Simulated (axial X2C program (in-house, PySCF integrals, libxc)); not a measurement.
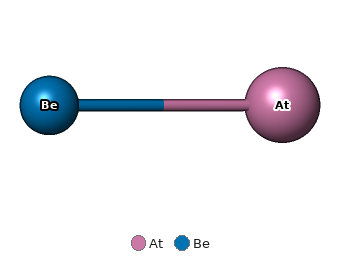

Figure 1. The molecule at the reference distance of 2.623 Å.

Run report: AtBe⁻, relativistic diatomic calculation

AtBe⁻, single determinant with M_S = 0 and |Λ| = 0. Computed at this level: HF, spin-free X2C-1e, At dyall-acv3z, Be dyall-av3z (cores contracted) (axial X2C program (in-house, PySCF integrals, libxc)).

Input file:
```
{"zs": [85, 4], "q": -1, "bas": ["dyall-acv3z", "dyall-av3z"], "levels": ["PBE0", "HF", "PBE50"], "cc": true, "r0": 2.49, "thr": -1.0, "nmax": 90, "npts": 10, "nst": 2, "ntry": 6}
```

The line is the task of a batch: nuclear charges, charge, bases, the levels to run, a first guess of the distance and further settings. This report covers HF without spin-orbit coupling. The log is that of the reference distance 2.623 Å.

Hardware: 1 thread of Arm Neoverse V2, 24 GiB of memory available, shared host.

The run was one of a batch that the task file lists, launched with:
```bash
python <driver script> task.json out
```

Log:
```
spin-free X2C-1e  HF
basis functions 234  fitting functions 1199  grid points 5081
iter        total energy     max residual
   1     -22882.112207157     7.02e-01
   2     -22882.143161214     5.42e-03
   3     -22882.143846978     3.04e-03
   4     -22882.143948387     7.55e-04
   5     -22882.143977643     3.41e-04
   6     -22882.143984354     1.01e-04
   7     -22882.143985288     3.42e-05
   8     -22882.143985428     9.28e-06
   9     -22882.143985438     2.52e-06
  10     -22882.143985439     5.88e-07
converged
one-electron -31394.23558796  Coulomb 8861.21019302  exact exchange -417.71190034  xc functional 0.00000000  nuclear repulsion 68.59330984
correlated 10  virtual 274  natural virtual 90  E(MP2) -0.178711056  MP2 remainder -0.007945791
iter   CCSD correlation   residual
   1     -0.186482882   1.42e-01
   2     -0.194521513   6.51e-02
   3     -0.195411633   2.41e-02
   4     -0.195521126   9.24e-03
   5     -0.195550905   2.60e-03
   6     -0.195544918   8.65e-04
   7     -0.195548309   2.69e-04
   8     -0.195550553   8.46e-05
   9     -0.195550211   2.72e-05
  10     -0.195550226   9.24e-06
(T) -0.008814405606412232  T1 0.0220  D1 0.0391  max T2 0.129
```

The points of the curve:

| R (Å) | E (hartree) | dipole (D; origin at the first atom, positive when the second is positive) | highest filled (eV) | lowest empty (eV) |
| --- | --- | --- | --- | --- |
| 2.282 | −22882.134407 | −10.05 | −1.28 | 2.61 |
| 2.387 | −22882.139640 | −9.56 | −1.44 | 2.60 |
| 2.466 | −22882.141945 | −9.15 | −1.57 | 2.59 |
| 2.544 | −22882.143299 | −8.71 | −1.70 | 2.59 |
| 2.623 | −22882.143985 | −8.26 | −1.84 | 2.58 |
| 2.715 | −22882.144215 | −7.73 | −2.00 | 2.57 |
| 2.807 | −22882.144047 | −7.21 | −2.17 | 2.55 |
| 2.925 | −22882.143488 | −6.56 | −2.38 | 2.54 |
| 3.069 | −22882.142545 | −5.82 | −2.62 | 2.51 |
| 3.279 | −22882.141032 | −4.87 | −2.92 | 2.47 |

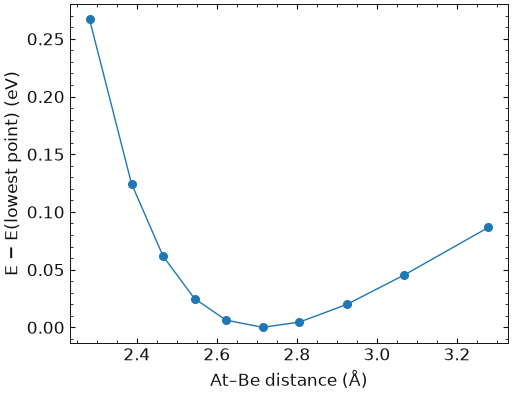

Figure 2. Energy at 10 bond lengths, for one set of occupations held fixed; the line joins the points. A polynomial of degree 6 through 9 points gives rₑ = 2.715 Å, ωₑ = 199.7 cm⁻¹, ωₑxₑ = 5.3 cm⁻¹ and Bₑ = 0.2647 cm⁻¹. The minimum lies 0.36 eV below At⁻ + Be, each computed as one determinant at the same level.

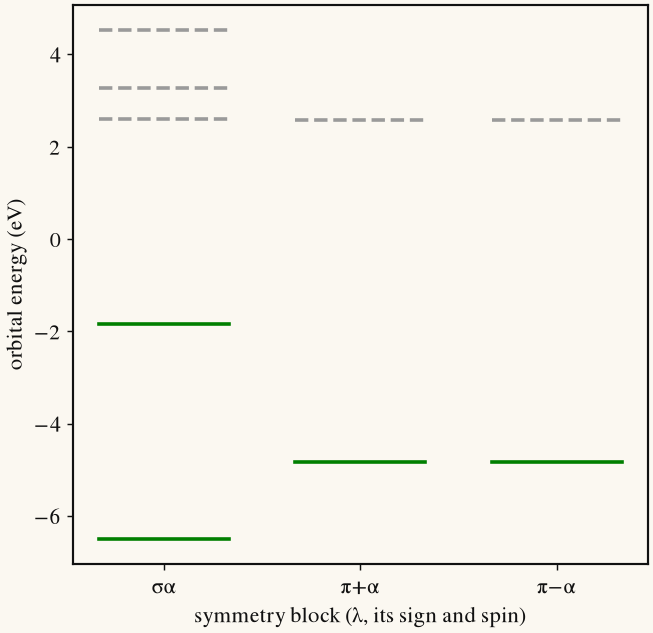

Figure 3. Orbital energies near the frontier at 2.62 Å, filled (solid) and empty (dashed); a label such as π−α means λ = −1 and α spin, and the β levels equal the α ones. The highest filled orbital (σα; 50 % Be s, 24 % Be p) lies at −1.84 eV, the lowest empty one (π+α; 100 % Be p) at 2.58 eV.

Results in brief:

- outcome: converged
- bond length rₑ: 2.715 Å
- ωₑ: 199.7 cm⁻¹
- energy at the minimum: −22882.14422 hartree
- depth below the fragments: 0.36 eV
- wall time: 2.2 s

Notes:

Hartree–Fock lacks correlation, so it usually binds too weakly.
